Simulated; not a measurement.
**Offsets and T(E) for GaAs/AlAs**

Is the second crystal in GaAs/AlAs a barrier for electrons, for holes, or both? The lead is GaAs zinc blende(001) and the layer set into it AlAs zinc blende(001), on a common net of side 4.066 Å (+0.0 % and +0.4 % against typed lattice constants near PBE's). Layer spacings come from each crystal relaxed along the normal on that net, and the joins take bond lengths estimated from both crystals. The first steps treat the bulk crystals alone. A measured valence offset exists (0.57 eV, GaAs higher) and is compared at the end.

Method: PBE DFT, plane waves, PAW files, in the first sound run; inputs show where later runs differ.

## 1. The structure

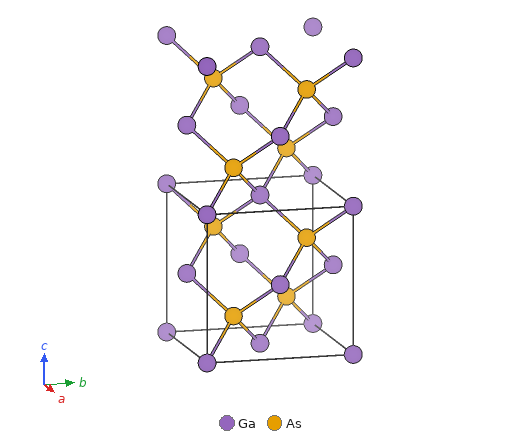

Start, viewed slightly off an axis; gallium purple, arsenic orange. 1×1×2 cells are drawn. This picture shows the conventional cell, with its axes. Bonds to atoms that aren't drawn are left out. Some periodic images of atoms are drawn too.

Coordinates:

```cif
data_structure
_symmetry_space_group_name_H-M 'F-43m'
_symmetry_Int_Tables_number 216
_cell_length_a 5.7501
_cell_length_b 5.7501
_cell_length_c 5.7501
_cell_angle_alpha 90.000
_cell_angle_beta 90.000
_cell_angle_gamma 90.000
_cell_volume 190.12
loop_
_atom_site_label
_atom_site_type_symbol
_atom_site_symmetry_multiplicity
_atom_site_Wyckoff_symbol
_atom_site_fract_x
_atom_site_fract_y
_atom_site_fract_z
_atom_site_occupancy
Ga1 Ga 4 a 0.00000 0.00000 0.00000 1
As1 As 4 d 0.75000 0.75000 0.75000 1
```

## 2. Relaxing along the normal, strain 0, crystal GaAs zinc blende(001)

The crystal is held to the common net and relaxed along the normal.

input.yaml reads:

```yaml
crystal:
  lattice:
    - [4.066, 0.0, 0.0]
    - [0.0, 4.066, 0.0]
    - [0.0, 0.0, 5.7498653588]
  atoms:
    - { symbol: Ga, position: [0.0, 0.0, 0.0] }
    - { symbol: As, position: [0.5, 0.0, 0.25] }
    - { symbol: Ga, position: [0.5, 0.5, 0.5] }
    - { symbol: As, position: [0.0, 0.5, 0.75] }
kpoints:
  mp_grid: { grid: [6, 6, 4] }
scf:
  occupations: { method: fixed }
  max_iter: 120
hamiltonian:
  xc: pbe
output: {}
relax:
  f_tol: 0.01
  max_steps: 40
  cell: { fix: [a, b, angles] }
```

Launch:

```console
> dft run input.yaml --threads 4 --pin off --max-ram 16384MiB --backend cpu --events-out ev --progress --plain --runs-dir out
```

Numbers of over 12 decimals in the logs are rounded to 6 here.

The program printed:

```text
Engine: dft, aarch64-unknown-linux-gnu
Pseudopotentials: kind: paw
Pseudopotential: Ga, paw, valence charge 13, recommended cutoff 420 eV (normal), Ga.paw
Pseudopotential: As, paw, valence charge 15, recommended cutoff 420 eV (normal), As.paw
Functional definition: PBE
  parameter kappa = 0.804
  parameter beta = 0.066725
  exchange = pbe_x(kappa = kappa, mu = beta*pi^2/3)
  correlation = pbe_c(beta = beta)
Crystal: 4 atoms, lattice volume = 95.059 Å³
Basis set: ecut = 420 eV, 1875 PW (Γ), exchange–correlation on 60×60×80 points (8 copies of the dense FFT grid, shifted against one another)
Bands: 34, of which v1, the nominal top of the filled ones, is band 28 counted from 1 (27 counted from 0)
Symmetry: 16 space group operations
Space group: I-4m2 (ITA 119), of the structure as read, at distance tolerance 4.6e-5 Å
k-points: 30 of 144 (time reversal used)
Non-local potential: Ga, projectors of the file, l = 0: 2, l = 1: 2, l = 2: 3, l = 3: 1
Non-local potential: As, projectors of the file, l = 0: 2, l = 1: 2, l = 2: 3, l = 3: 1
PAW form: soft (Blöchl's): semilocal exchange-correlation on the pseudo side does not see the compensation charge
PAW one-centre angular grid: Ga, 590 points (default); XC on 64 Gauss nodes
PAW one-centre angular grid: As, 590 points (default); XC on 64 Gauss nodes
Initial density: superposition of atomic densities (neutral atoms: chi_scale 0, normalization atom), corrected by the library's trained network
Initial wavefunctions: pseudopotential atomic-orbital guess
Functional: x = pbe(κ = 0.804, μ = 0.219515), c = pbe(β = 0.066725)
SCF iter   1: F=—  HF=-17279.705024 eV  |F-HF|=—  |Δ(HF+E_count)|=         —  Δρ=1.76e-3  dr2=5.19e-3  ethr=1.77e-3  ⟨swp⟩=4.4  Hψ=3332  notcnv=0  defer=103
preconditioner: auto → Resta (q_TF=auto, 2.498 Å⁻¹)  ε∞=3.5  [insulator: Δε(μ)=0.133 eV  Ē_g=14.470 eV  n_scr=28 (ndim 8)  ℏωp=22.9 eV  f_vac=0.103  ε∞_Penn≈3.5]
SCF iter   2: F=—  HF=-17279.702384 eV  |F-HF|=—  |Δ(HF+E_count)|=   2.64e-3  Δρ=9.71e-4  dr2=1.39e-3  ethr=9.27e-6  ⟨swp⟩=2.0  Hψ=1860  notcnv=0  defer=120
SCF iter   3: F=—  HF=-17279.702298 eV  |F-HF|=—  |Δ(HF+E_count)|=   8.64e-5  Δρ=5.04e-4  dr2=3.07e-4  ethr=2.48e-6  ⟨swp⟩=2.0  Hψ=1566  notcnv=0  defer=90
automatic band count: iteration 3 solves 33 bands in place of 34: the levels show a gap, and the empty bands left out lie too high to hold charge; the band table lists the bands solved (type scf.n_extra_bands for more)
SCF iter   4: F=—  HF=-17279.702247 eV  |F-HF|=—  |Δ(HF+E_count)|=   5.08e-5  Δρ=1.98e-4  dr2=5.25e-5  ethr=5.49e-7  ⟨swp⟩=2.0  Hψ=1541  notcnv=0  defer=88
SCF iter   5: F=—  HF=-17279.702290 eV  |F-HF|=—  |Δ(HF+E_count)|=   4.30e-5  Δρ=7.03e-5  dr2=4.25e-6  ethr=9.38e-8  ⟨swp⟩=2.0  Hψ=1506  notcnv=0  defer=25
SCF iter   6: F=—  HF=-17279.702293 eV  |F-HF|=—  |Δ(HF+E_count)|=   2.74e-6  Δρ=1.17e-5  dr2=1.33e-7  ethr=7.60e-9  ⟨swp⟩=2.0  Hψ=1806  notcnv=0  defer=44
SCF iter   7: F=-17279.702293 eV  HF=-17279.702293 eV  |F-HF|=1.09e-8  |Δ(HF+E_count)|=   2.80e-7  Δρ=4.96e-6  dr2=1.86e-8  ethr=1.79e-10  ⟨swp⟩=4.0  Hψ=3625  notcnv=0
SCF 1 converged in 7 iterations: F = -17279.702293 eV  dr2 = 1.86e-8
  greatest PAW one-centre occupation: 0.999 electrons in one spin orbital (limit 2), on the As atom at site 3 (counted from 0), in its partial waves of l = 2
relax step   1: F+E_penalty+E_count = -17279.70229287 eV  Δ(F+E_penalty+E_count) = +0.000e0 eV  max|allowed force component| = 7.665e-17 eV/Å  Δτ_max = 0.0000 Å  P = -0.186 GPa  Ω = 95.059 Å³  fix = [a, b, alpha, beta, gamma]  reactions: a -0.118, b -0.118 GPa  (7 SCF iters, dr2 threshold 1.00e-7 eV, accepted)
Crystal: 4 atoms, lattice volume = 94.763 Å³
Initial density: handed on by an earlier stage of this run
Initial wavefunctions: those handed on with the density
iter 1 solved again at ethr=4.67e-8 eV; its pass at ethr=3.10e-3 eV (dr2=2.62e-5 eV) is discarded
SCF iter   1: F=—  HF=-17279.702657 eV  |F-HF|=—  |Δ(HF+E_count)|=         —  Δρ=1.62e-4  dr2=2.34e-5  ethr=4.67e-8  ⟨swp⟩=3.1  Hψ=4574  notcnv=0  defer=53
automatic band count: iteration 1 solves 32 bands in place of 34: the levels show a gap, and the empty bands left out lie too high to hold charge; the band table lists the bands solved (type scf.n_extra_bands for more)
preconditioner: auto → Resta (q_TF=auto, 2.499 Å⁻¹)  ε∞=3.8  [insulator: Δε(μ)=0.154 eV  Ē_g=13.661 eV  n_scr=28 (ndim 8)  ℏωp=22.9 eV  f_vac=0.091  ε∞_Penn≈3.8]
SCF iter   2: F=—  HF=-17279.702660 eV  |F-HF|=—  |Δ(HF+E_count)|=   2.41e-6  Δρ=9.94e-5  dr2=9.74e-6  ethr=4.18e-8  ⟨swp⟩=1.0  Hψ=960  notcnv=0  defer=54
SCF iter   3: F=-17279.702661 eV  HF=-17279.702661 eV  |F-HF|=8.47e-8  |Δ(HF+E_count)|=   1.07e-6  Δρ=1.28e-5  dr2=1.69e-7  ethr=4.63e-10  ⟨swp⟩=3.0  Hψ=3923  notcnv=0
SCF 2 converged in 3 iterations: F = -17279.702661 eV  dr2 = 1.69e-7
relax step   2: F+E_penalty+E_count = -17279.70266075 eV  Δ(F+E_penalty+E_count) = -3.679e-4 eV  max|allowed force component| = 3.903e-17 eV/Å  Δτ_max = 0.0000 Å  P = +0.004 GPa  Ω = 94.763 Å³  energy of the carried Pulay correction = +5.980e-5 eV  fix = [a, b, alpha, beta, gamma]  reactions: a +0.012, b +0.012 GPa  (3 SCF iters, dr2 threshold 2.60e-7 eV, accepted)
Initial wavefunctions: pseudopotential atomic-orbital guess (no wavefunctions were taken with the density)
iter 1 solved again at ethr=1.83e-7 eV; its pass at ethr=3.10e-3 eV (dr2=1.02e-4 eV) is discarded
SCF iter   1: F=—  HF=-17279.702597 eV  |F-HF|=—  |Δ(HF+E_count)|=         —  Δρ=1.25e-5  dr2=1.56e-7  ethr=1.83e-7  ⟨swp⟩=2.0  Hψ=5471  notcnv=0  defer=120
preconditioner: auto → Resta (q_TF=auto, 2.499 Å⁻¹)  ε∞=3.5  [insulator: Δε(μ)=0.153 eV  Ē_g=14.472 eV  n_scr=28 (ndim 8)  ℏωp=22.9 eV  f_vac=0.092  ε∞_Penn≈3.5]
SCF iter   2: F=—  HF=-17279.702599 eV  |F-HF|=—  |Δ(HF+E_count)|=   2.49e-6  Δρ=8.84e-6  dr2=7.05e-8  ethr=2.79e-10  ⟨swp⟩=2.0  Hψ=1805  notcnv=0  defer=64
SCF iter   3: F=—  HF=-17279.702599 eV  |F-HF|=—  |Δ(HF+E_count)|=   8.09e-8  Δρ=4.80e-6  dr2=2.89e-8  ethr=1.26e-10  ⟨swp⟩=2.8  Hψ=1496  notcnv=0  defer=64
SCF iter   4: F=—  HF=-17279.702600 eV  |F-HF|=—  |Δ(HF+E_count)|=   5.93e-8  Δρ=1.15e-6  dr2=1.54e-9  ethr=5.16e-11  ⟨swp⟩=2.0  Hψ=1502  notcnv=0  defer=64
SCF iter   5: F=—  HF=-17279.702600 eV  |F-HF|=—  |Δ(HF+E_count)|=  5.86e-10  Δρ=5.24e-7  dr2=1.96e-10  ethr=2.74e-12  ⟨swp⟩=2.0  Hψ=1805  notcnv=0  defer=64
SCF iter   6: F=-17279.702600 eV  HF=-17279.702600 eV  |F-HF|=1.46e-11  |Δ(HF+E_count)|=  3.09e-10  Δρ=1.23e-7  dr2=1.05e-11  ethr=1.00e-12  ⟨swp⟩=4.4  Hψ=3674  notcnv=0
SCF 3 converged in 6 iterations: F = -17279.702600 eV  dr2 = 1.05e-11
relax step   3: F+E_penalty+E_count = -17279.70259951 eV  Δ(F+E_penalty+E_count) = +6.125e-5 eV  max|allowed force component| = 4.163e-17 eV/Å  Δτ_max = 0.0000 Å  P = +0.004 GPa  Ω = 94.763 Å³  fix = [a, b, alpha, beta, gamma]  reactions: a +0.012, b +0.012 GPa  stress off target by 1.13e-2 GPa on what of the cell is left free  SCF on the basis re-selected at this cell (its energy is not comparable with the rows above)  (6 SCF iters)
basis re-selected at this cell: Δ(F+E_penalty+E_count) = +6.125e-5 eV, ΔP = -0.000 GPa vs the last step (what re-selecting the basis moved, of the pressure what is left beyond the Pulay correction that the steps carried, after the strain that the cell walked since its last selection, with what the two solves' SCF thresholds leave and, on support functions, any second-order correction that the steps lacked; it is no m [...]
SCF converged after 6 iterations
Free energy (F): -17279.702600 eV
Harris-Foulkes:  -17279.702600 eV  (|F-HF|=1.46e-11)
Internal energy: -17279.702600 eV  (E = F + TS)
E sigma→0 (E₀):  -17279.702600 eV
Fermi energy:    7.564129 eV
--- Per-component energies (eV) ---
  E_band       = -654.317663
  E_kinetic    = 436.435185
  E_local      = -7969.013982  (includes V_loc(G=0)·N_el)
  E_nonlocal   = -491.447645
  E_hartree    = 4001.457450
  E_xc         = -295.646899
  E_vxc        = -273.242158  (∫ρ·V_xc dr)
  E_paw        = -7648.978142  (= ΣΔE_a)
  E_vpaw       = -359.963535  (= ΣTr[D̂ρ^β])
  E_aug_tail   = -0.000218  (compensation charges beyond the density's cutoff)
  E_ewald      = -5312.508348
  E_smearing   = -0.000000  (= −TS)
  E_closure    = 0.000000  (closes the sum)
  Σ components = -17279.702600   (vs F -17279.702600, Δ=0.00e0)
--- Forces (eV/Å), atoms counted from 1 ---
  atom   1  Ga     0.00000000    -0.00000000     0.00000000
  atom   2  As    -0.00000000     0.00000000     0.00000000
  atom   3  Ga     0.00000000    -0.00000000     0.00000000
  atom   4  As    -0.00000000     0.00000000     0.00000000
  max |Σ_I F_I| component: 1.02e-16 eV/Å
--- Stress (GPa, compression-positive) ---
        0.011673      -0.000000       0.000000
       -0.000000       0.011673       0.000000
        0.000000       0.000000      -0.011338
  P = ⅓ Tr σ = 0.0040 GPa (0.040 kbar)
--- Relaxed structure (2 steps of the walk, 2 accepted, 1 SCFs on fresh bases) ---
  F+E_penalty+E_count = -17279.70259951 eV   max|allowed force component| = 4.163e-17 eV/Å   (the final SCF, on the basis selected at the relaxed cell)
  cell:  # Å, volume = 94.7630 Å³
    - [4.066, 0, 0]
    - [0, 4.066, 0]
    - [0, 0, 5.731970]
  atoms:
    - { symbol: Ga, position: [0, 0, 0] }
    - { symbol: As, position: [0.500000, 0, 0.25] }
    - { symbol: Ga, position: [0.500000, 0.500000, 0.5] }
    - { symbol: As, position: [0, 0.500000, 0.750000] }
```

Run time: 6 s. Hardware: 4 threads of Arm Neoverse V1, shared host; peak memory 0.4 GiB.

The steps of the relaxation:

```csv
step,energy less that of the first step (eV),largest force component (eV/Å),pressure (GPa),volume (Å³)
1,0.0000,0.0000,-0.19,95.06
2,-0.0004,0.0000,0.00,94.76
3*,-0.0003,0.0000,0.00,94.76
```

Relaxation steps marked * repeat the geometry before them on a plane-wave basis chosen anew for their cell, so energy and pressure can jump there.

Forces are held to the 16 operations that the run works with; a distortion that breaks them can't arise in this run.

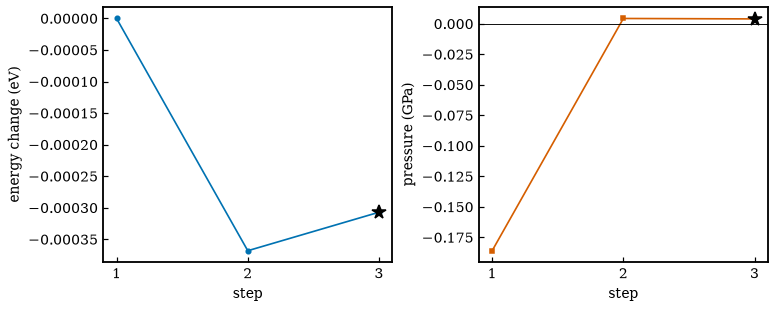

Energy and pressure along the relaxation. Stars mark steps on a basis chosen anew.

```csv
cell as run,before,after,change
a (Å),4.066,4.066,+0.0 %
b (Å),4.066,4.066,+0.0 %
c (Å),5.750,5.732,-0.3 %
volume (Å³/atom),23.76,23.69,-0.3 %
```

Final coordinates:

```xyz
4
Lattice="4.0660 0.0000 0.0000 0.0000 4.0660 0.0000 0.0000 0.0000 5.7320" Properties=species:S:1:pos:R:3 pbc="T T T"
Ga    0.0000    0.0000    0.0000
As    2.0330    0.0000    1.4330
Ga    2.0330    2.0330    2.8660
As    0.0000    2.0330    4.2990
```

This step gave:

- free energy: -17279.7026 eV
- Fermi energy: 7.564 eV
- pressure: 0.004003 GPa

## 3. The bulk crystal and its band edges, strain 0, crystal GaAs zinc blende(001)

The band edges of this cell are searched, off the mesh as well.

input.yaml: that of step 2 with these lines changed.

```diff
@@ -4,3 +4,3 @@
     - [0.0, 4.066, 0.0]
-    - [0.0, 0.0, 5.7498653588]
+    - [0.0, 0.0, 5.7319695586]
   atoms:
@@ -12,2 +12,3 @@
   mp_grid: { grid: [6, 6, 4] }
+  band_path: { path: [VBM, CBM], npoints: 24 }
 scf:
@@ -17,6 +18,7 @@
   xc: pbe
-output: {}
-relax:
-  f_tol: 0.01
-  max_steps: 40
-  cell: { fix: [a, b, angles] }
+output:
+  eigenvalues: true
+checkpoint:
+  write: GaAs.run
+  compress: false
+  write_wavefunctions: false
```

The program printed:

```text
[...]
Crystal: 4 atoms, lattice volume = 94.763 Å³
Basis set: ecut = 420 eV, 1875 PW (Γ)
Bands: 34, of which v1, the nominal top of the filled ones, is band 28 counted from 1 (27 counted from 0)
Symmetry: 16 space group operations
[...]
k-points: 30 of 144 (time reversal used)
[...]
SCF iter   1: F=—  HF=-17279.705324 eV  |F-HF|=—  |Δ(HF+E_count)|=         —  Δρ=1.76e-3  dr2=5.16e-3  ethr=1.77e-3  ⟨swp⟩=4.5  Hψ=3341  notcnv=0  defer=107
[...]
SCF iter   6: F=-17279.702601 eV  HF=-17279.702601 eV  |F-HF|=2.84e-7  |Δ(HF+E_count)|=   3.24e-6  Δρ=1.04e-5  dr2=8.90e-8  ethr=1.79e-10  ⟨swp⟩=7.9  Hψ=4331  notcnv=0
SCF 1 converged in 6 iterations: F = -17279.702601 eV  dr2 = 8.90e-8
[...]
NSCF: frozen V_eff on 40 k-points
[...]
SCF converged after 6 iterations
Free energy (F): -17279.702601 eV
[...]
Internal energy: -17279.702601 eV  (E = F + TS)
E sigma→0 (E₀):  -17279.702601 eV
Fermi energy:    7.564173 eV
[...]
--- Band table (eV; the first three rows and the last of 30) ---
  k-point 0: bands = [... 24 lower, 5.0278, 7.5482, 7.5482, 7.5642, 7.7178, 9.0981, 9.2164, 11.2718, ... 2 higher]
  k-point 1: bands = [... 24 lower, 5.2719, 5.5029, 6.9390, 6.9390, 9.0611, 9.6531, 9.8532, 10.6468, ... 2 higher]
  k-point 2: bands = [... 24 lower, 5.9657, 5.9657, 5.9657, 5.9657, 9.5475, 9.5475, 10.6951, 10.6951, ... 2 higher]
  k-point 29: bands = [... 24 lower, 4.2417, 4.2417, 4.4310, 4.4310, 11.9751, 11.9751, 12.2694, 12.2694, ... 2 higher]
```

It took 9.4 s on 4 threads; peak memory 0.38 GiB; 35 s of CPU time.

This step gave:

- gap on the k-mesh: 0.1537 eV
- gap on path: 0.1537 eV, by band count; negative where bands overlap
- edge places on path: 0, 0 1/A along the path

Levels at VBM (eV): -6.60, -2.54, -2.54, -0.02, -0.02, 0.00, 0.15, 1.53, 1.65, 3.71, 3.72, 3.72.

The searched edges give 0.154 eV, as on the mesh.

## 4. Relaxing along the normal, strain 0.0035, crystal AlAs zinc blende(001)

System of this step: AlAs. Symmetry: I-4m2, No. 119, tetragonal system. Conventional cell: a = 4.066 Å, b = 4.066 Å, c = 5.716 Å, α = 90.00°, β = 90.00°, γ = 90.00°. Nearest to Al lie 4 As at 2.48 Å. Nearest to As lie 4 Al at 2.48 Å. Farther neighbours are not listed.

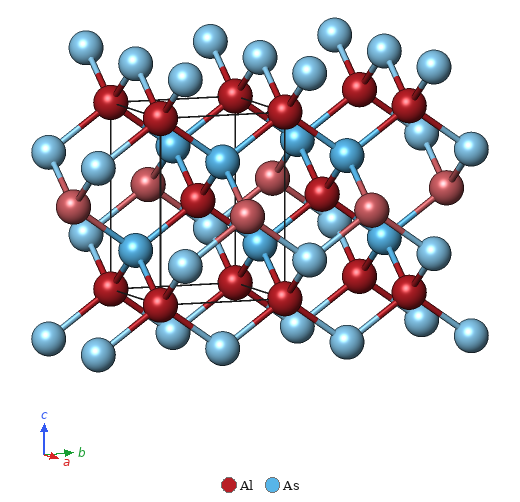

The cell of this step (aluminium red, arsenic blue). 1×2×1 cells are drawn. Some periodic images of atoms are drawn too.

The crystal is held to the common net and relaxed along the normal.

input.yaml reads:

```yaml
crystal:
  lattice:
    - [4.066, 0.0, 0.0]
    - [0.0, 4.066, 0.0]
    - [0.0, 0.0, 5.7158653588]
  atoms:
    - { symbol: Al, position: [0.0, 0.0, 0.0] }
    - { symbol: As, position: [0.5, 0.0, 0.25] }
    - { symbol: Al, position: [0.5, 0.5, 0.5] }
    - { symbol: As, position: [0.0, 0.5, 0.75] }
kpoints:
  mp_grid: { grid: [6, 6, 4] }
scf:
  occupations: { method: fixed }
  max_iter: 120
hamiltonian:
  xc: pbe
output: {}
relax:
  f_tol: 0.01
  max_steps: 40
  cell: { fix: [a, b, angles] }
```

The program printed:

```text
[...]
Crystal: 4 atoms, lattice volume = 94.497 Å³
Basis set: ecut = 420 eV, 1875 PW (Γ), exchange–correlation on 60×60×80 points (8 copies of the dense FFT grid, shifted against one another)
Bands: 22, of which v1, the nominal top of the filled ones, is band 18 counted from 1 (17 counted from 0)
Symmetry: 16 space group operations
[...]
k-points: 30 of 144 (time reversal used)
[...]
SCF iter   1: F=—  HF=-10789.224869 eV  |F-HF|=—  |Δ(HF+E_count)|=         —  Δρ=1.75e-3  dr2=5.56e-3  ethr=1.77e-3  ⟨swp⟩=5.0  Hψ=2688  notcnv=0  defer=53
[...]
SCF iter   7: F=-10789.223109 eV  HF=-10789.223109 eV  |F-HF|=5.80e-9  |Δ(HF+E_count)|=   1.10e-7  Δρ=1.47e-6  dr2=2.08e-9  ethr=2.78e-10  ⟨swp⟩=4.0  Hψ=2108  notcnv=0
SCF 1 converged in 7 iterations: F = -10789.223109 eV  dr2 = 2.08e-9
[...]
relax step   1: F+E_penalty+E_count = -10789.22310853 eV  Δ(F+E_penalty+E_count) = +0.000e0 eV  max|allowed force component| = 7.936e-17 eV/Å  Δτ_max = 0.0000 Å  P = -0.358 GPa  Ω = 94.497 Å³  fix = [a, b, alpha, beta, gamma]  reactions: a -0.430, b -0.430 GPa  (7 SCF iters, dr2 threshold 1.00e-7 eV, accepted)
Crystal: 4 atoms, lattice volume = 94.302 Å³
[...]
SCF iter   4: F=-10789.223276 eV  HF=-10789.223276 eV  |F-HF|=6.63e-8  |Δ(HF+E_count)|=   1.02e-7  Δρ=6.57e-6  dr2=4.59e-8  ethr=3.21e-10  ⟨swp⟩=4.0  Hψ=2093  notcnv=0
SCF 2 converged in 4 iterations: F = -10789.223276 eV  dr2 = 4.59e-8
relax step   2: F+E_penalty+E_count = -10789.22327611 eV  Δ(F+E_penalty+E_count) = -1.676e-4 eV  max|allowed force component| = 1.071e-16 eV/Å  Δτ_max = 0.0000 Å  P = -0.222 GPa  Ω = 94.302 Å³  energy of the carried Pulay correction = +3.375e-5 eV  fix = [a, b, alpha, beta, gamma]  reactions: a -0.330, b -0.330 GPa  (4 SCF iters, dr2 threshold 1.16e-7 eV, accepted)
[...]
SCF iter   6: F=-10789.223240 eV  HF=-10789.223240 eV  |F-HF|=9.09e-12  |Δ(HF+E_count)|=  5.28e-11  Δρ=4.84e-8  dr2=2.10e-12  ethr=1.00e-12  ⟨swp⟩=4.0  Hψ=2100  notcnv=0
SCF 3 converged in 6 iterations: F = -10789.223240 eV  dr2 = 2.10e-12
relax step   3: F+E_penalty+E_count = -10789.22323968 eV  Δ(F+E_penalty+E_count) = +3.644e-5 eV  max|allowed force component| = 9.872e-17 eV/Å  Δτ_max = 0.0000 Å  P = -0.223 GPa  Ω = 94.302 Å³  fix = [a, b, alpha, beta, gamma]  reactions: a -0.331, b -0.331 GPa  stress off target by 5.94e-3 GPa on what of the cell is left free  SCF on the basis re-selected at this cell (its energy is not comparable with the rows above)  (6 SCF iters)
[...]
SCF converged after 6 iterations
Free energy (F): -10789.223240 eV
[...]
Internal energy: -10789.223240 eV  (E = F + TS)
E sigma→0 (E₀):  -10789.223240 eV
Fermi energy:    5.974676 eV
[...]
--- Stress (GPa, compression-positive) ---
       -0.330922       0.000000       0.000000
        0.000000      -0.330922       0.000000
        0.000000       0.000000      -0.005941
  P = ⅓ Tr σ = -0.2226 GPa (-2.226 kbar)
--- Relaxed structure (2 steps of the walk, 2 accepted, 1 SCFs on fresh bases) ---
[...]
cell:  # Å, volume = 94.3018 Å³
    - [4.066, 0.0, 0]
    - [0.0, 4.066, 0]
    - [0, 0, 5.704077]
  atoms:
    - { symbol: Al, position: [0, 0, 0] }
    - { symbol: As, position: [0.500000, 0, 0.25] }
    - { symbol: Al, position: [0.500000, 0.500000, 0.5] }
    - { symbol: As, position: [0, 0.500000, 0.75] }
```

Wall time 4.3 s (4 threads); peak memory 0.37 GiB; 14 s of CPU time.

Step by step:

```csv
step,energy less that of the first step (eV),largest force component (eV/Å),pressure (GPa),volume (Å³)
1,0.0000,0.0000,-0.36,94.50
2,-0.0002,0.0000,-0.22,94.30
3*,-0.0001,0.0000,-0.22,94.30
```

Relaxation steps marked * repeat the geometry before them on a plane-wave basis chosen anew for their cell, so energy and pressure can jump there.

Forces are held to the 16 operations that the run works with; a distortion that breaks them can't arise in this run.

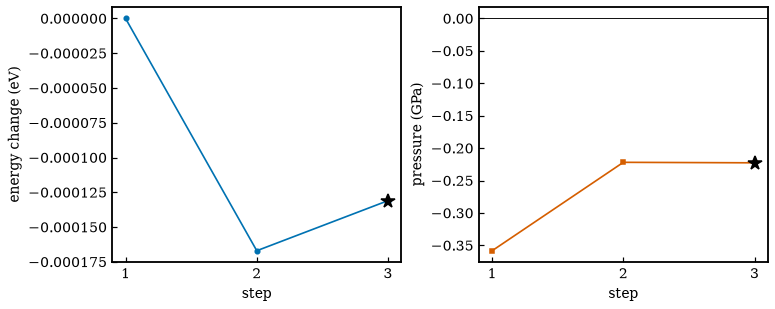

Energy and pressure along the relaxation. Stars mark steps on a basis chosen anew.

```csv
"conventional cell, symmetrised",before,after,change
a (Å),4.066,4.066,+0.0 %
b (Å),4.066,4.066,+0.0 %
c (Å),5.716,5.704,-0.2 %
volume (Å³/atom),23.62,23.58,-0.2 %
```

The relaxed structure:

```xyz
4
Lattice="4.0660 0.0000 0.0000 0.0000 4.0660 0.0000 0.0000 0.0000 5.7041" Properties=species:S:1:pos:R:3 pbc="T T T"
Al    0.0000    0.0000    0.0000
As    2.0330    0.0000    1.4260
Al    2.0330    2.0330    2.8520
As    0.0000    2.0330    4.2781
```

Numbers from this step:

* free energy: -10789.2232 eV
* Fermi energy: 5.975 eV
* pressure: -0.2226 GPa

(Part 1 of 4 ends here.)

[Logs are printed without paths, hosts, clocks, repeated set-up lines and the standing remarks that a program may print on its own settings, such as how far it seeks lower states.]

[Hosts, paths, dates, database ids (printed as entryN), source tags and the programs' standing remarks are cut or masked in the printed files.]
